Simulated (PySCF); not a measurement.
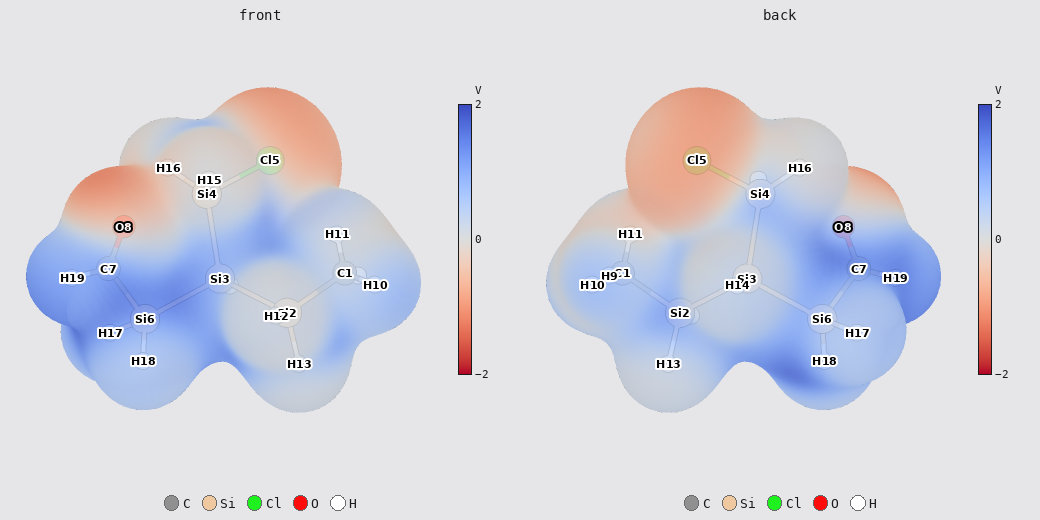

*C2H11ClOSi4. The molecular electrostatic potential painted on the density surface at 0.002 e/bohr³, seen from the front and from behind; the colour scale runs from red (negative) to blue (positive).*

Geometry: GFN2-xTB.

Computed with PySCF 2.14.0, PBE0/pcSseg-1, SCF density, gas phase, non-relativistic.

Input

```
{"job": {"kind": "nmr", "xc": "PBE0", "basis": "pcSseg-1"}, "charge": 0, "multiplicity": 1}
C      0.987611    -2.552493    -1.697583
Si    -0.459452    -1.337326    -1.533510
Si     0.241232     0.612574    -0.432505
Si     1.362271     0.213382     1.588927
Cl     3.083857    -0.774299     0.994322
Si    -1.481848     2.102488     0.023513
C     -1.539599     2.028108     1.941866
O     -0.717424     1.428583     2.597220
H      1.735146    -2.176649    -2.390490
H      0.664359    -3.524972    -2.058423
H      1.482277    -2.701877    -0.741933
H     -1.543502    -1.996781    -0.786419
H     -1.000994    -1.077035    -2.876471
H      1.145072     1.345412    -1.355360
H      0.737996    -0.773484     2.462982
H      1.904855     1.339882     2.340229
H     -1.394150     3.547782    -0.220156
H     -2.860730     1.761353    -0.345816
H     -2.356779     2.544603     2.482144
```

Command:

```sh
OMP_NUM_THREADS=1 python probes_run.py task.json out
```

Q: Describe the electrostatic potential map.

A: The most negative region (about −1.1 V) lies over O8, the most positive (about +1.5 V) over Si6. O8 is a likely acceptor of a hydrogen bond.

Q: What dipole moment does the calculation give?

A: Its dipole moment is 3.69 D.

Cost: the PBE0/pcSseg-1 NMR shielding run behind this (19 atoms in its input) took 62 s of wall time on one thread of Arm Neoverse V2, with a peak memory of 1.1 GiB. The host was shared with other jobs, which can slow a run.
